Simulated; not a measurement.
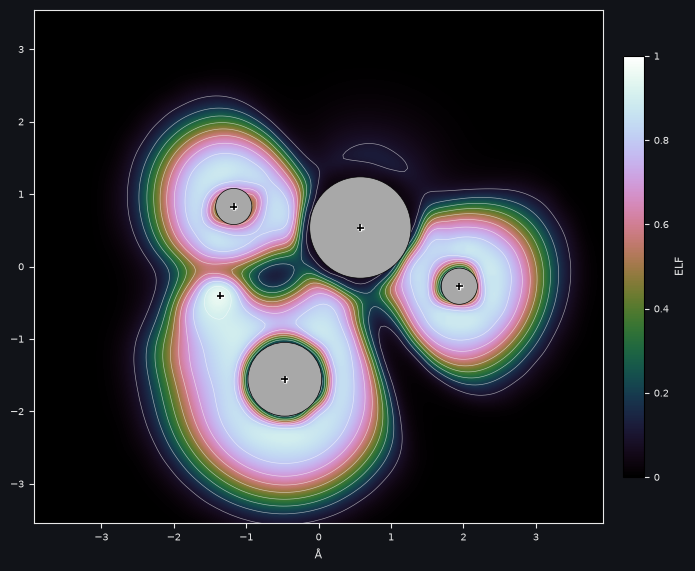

The ELF on a plane through atoms (crosses mark nuclei in the plane; grey discs cover the cores).

Method: RKS PBE0-D4/def2-TZVPP.

Candidates:
A. ClF$_{4}$HSi
B. CH$_{6}$Sn···HCl
C. CH$_{4}$O$_{2}$Si···H$_{2}$

> Which candidate gave the map?

Candidate A: ClF$_{4}$HSi on the plane of atoms F2, Si1 and F4, which holds Si, F, H and Cl. Si–F (1.59 Å): the ELF peaks at about 0.85 in the valence shell of F, 0.6 Å from its nucleus, and is about 0.55 at the midpoint. Si–Cl (2.34 Å): the ELF peaks at about 0.85 between the atoms, as expected for a polar covalent bond.

Cost: 3 timed runs behind this (PBE0-D4/def2-TZVPP; inputs of 7 to 10 atoms) needed 1.4 to 2.4 s of wall time each, on 4 to 8 threads of Arm Neoverse V2. The hosts were shared with other jobs. The program was a development build.
